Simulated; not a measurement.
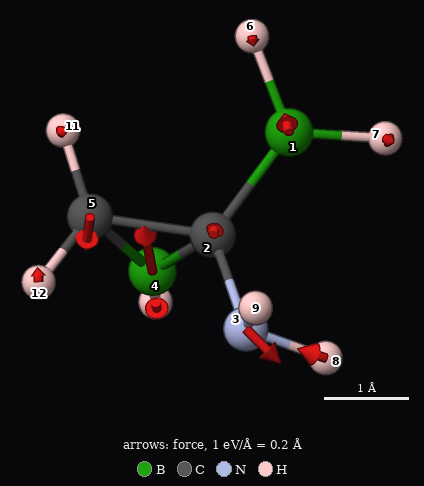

Starting geometry of C₂H₇B₂N with the computed forces as red arrows. Style: ball-and-stick. Shown at a tilt.

The run was meant to prepare an end point of a later path (torsion) calculation, from a guessed geometry; whether the relaxed structure still is that end point isn't judged here.

Method: RKS B3LYP-D4/6-31G* in the program.

The input:
```yaml
crystal:
  periodic: [false, false, false]
  atoms:
    - { symbol: B, position_ang: [-1.1831, 0.9308, 0.183] }
    - { symbol: C, position_ang: [0.01, -0.0238, 0.1058] }
    - { symbol: "N", position_ang: [-0.0794, -1.1147, -0.82689] }
    - { symbol: B, position_ang: [0.80689, -0.42339, 1.52314] }
    - { symbol: C, position_ang: [1.37708, 0.5439, 0.26685] }
    - { symbol: H, position_ang: [-1.0452, 2.1492, 0.3146] }
    - { symbol: H, position_ang: [-2.2811, 0.544, 0.3941] }
    - { symbol: H, position_ang: [-0.91864, -1.72922, -0.54853] }
    - { symbol: H, position_ang: [-0.24692, -0.79136, -1.78802] }
    - { symbol: H, position_ang: [0.85381, -0.90797, 2.5237] }
    - { symbol: H, position_ang: [1.42765, 1.60064, 0.53031] }
    - { symbol: H, position_ang: [2.1753, -0.00054, -0.27561] }
basis:
  gaussian: { orbitals: "6-31G*" }
hamiltonian:
  xc: b3lyp
  dispersion: d4
relax:
  f_tol: 0.015
  max_steps: 40
```

Command:
```bash
dft run input.yaml --threads 1 --pin off --max-ram 2048MiB --backend cpu --events-out ev --progress --plain --runs-dir out
```

> What follows when this structure is relaxed?

It isn't relaxed: the largest force vector, on B4, is 6.19 eV/Å. The final displacements have little in common with the starting forces (cosine between the two patterns 0.13). H9 moves most after the best rigid fit: 1.15 Å. Largest moves by element: H 1.15 Å, B 0.64 Å, C 0.53 Å, N 0.45 Å. Among the contacts that change: N3–B4 2.605 → 1.568 Å, B4–C5 1.685 → 1.560 Å, C2–N3 1.438 → 1.521 Å, B4–H10 1.113 → 1.184 Å. New bonds form: N3–B4 (2.61 → 1.57 Å). Bond angles that change, for instance: N3–C2–B4 113.4° → 59.4°, N3–C2–C5 114.6° → 95.8°, C2–B4–H10 152.3° → 135.7°. Over 18 accepted moves (21 points after the start) the energy falls by 208.8 kJ/mol. The largest force component goes from 5.2 to 0.0031 eV/Å. The line search rejected the trial steps at points 10, 14, 20 of the run, counted from 0. Cost: 2.6 min on 1 thread of Intel(R) Xeon(R) Platinum 8488C (Sapphire Rapids), with other jobs on the host, peak memory 0.19 GiB.
